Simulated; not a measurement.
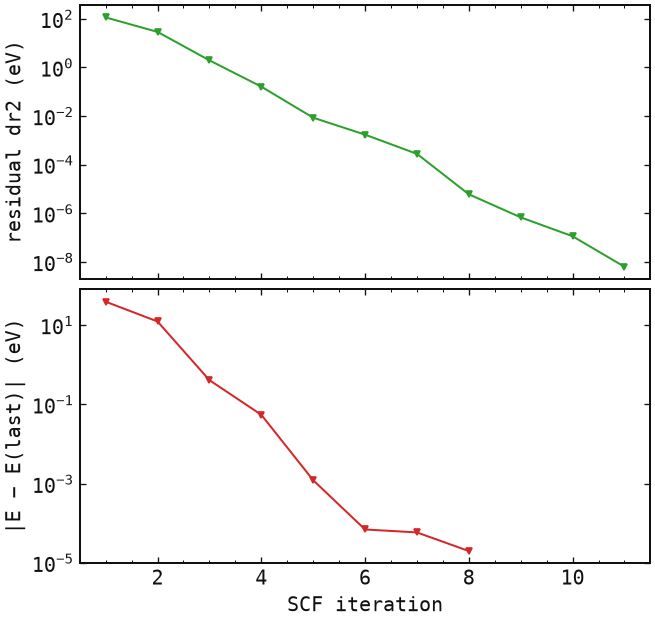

The plot shows the SCF iterations of a calculation: density residual dr2, distance of the Harris–Foulkes energy from its last value. Energy differences below 3 × 10⁻⁶ eV aren't drawn. The starting density is a sum of atomic densities corrected by a trained network.

BiP$_{2}$ (6 atoms in the cell, total charge −6), run with an electronic-structure code.

```
crystal:
  lattice:
    - [4.9525027796, 0.0, 0.0]
    - [0.0, 5.456795222, 0.0]
    - [0.0, 0.0, 6.849088833]
  atoms:
    - { symbol: Bi, position: [0.75, 0.0, 0.3490416793] }
    - { symbol: Bi, position: [0.25, 0.0, 0.6509583207] }
    - { symbol: P, position: [0.75, 0.30147605, 0.0272086815] }
    - { symbol: P, position: [0.75, 0.69852395, 0.0272086815] }
    - { symbol: P, position: [0.25, 0.30147605, 0.9727913185] }
    - { symbol: P, position: [0.25, 0.69852395, 0.9727913185] }
basis:
  ecutwfc: 420
kpoints:
  mp_grid: { grid: [8, 8, 6] }
hamiltonian:
  xc: pbe
scf:
  occupations: { method: gaussian, width: 0.1 }
  max_iter: 75
output:
  forces: true
  eigenvalues: true
  stress: true
total_charge: -6
```

Command:
```bash
dft run input.yaml --threads 1 --pin off --max-ram 2560MiB --backend cpu --events-out ev --progress --plain --runs-dir out
```

Was self-consistency reached?

Answer. Converged, in 11 iterations. The residual falls at every step. From the first spectrum the program read the system as a metal and chose the LDOS preconditioner.

Read the residual at the first and at the last step drawn.

Answer. It starts near 100 and ends near 6 × 10⁻⁹ eV.

Is anything amiss with this input?

Answer. The input holds a fault (a charge that the system can't hold). The SCF closed all the same, which doesn't make the results meaningful for the real system.

The run behind this (6 atoms in its input) took 75 s of wall time on one thread of Arm Neoverse V1, with a peak memory of 0.68 GiB. The host was shared, and the program was a development build.
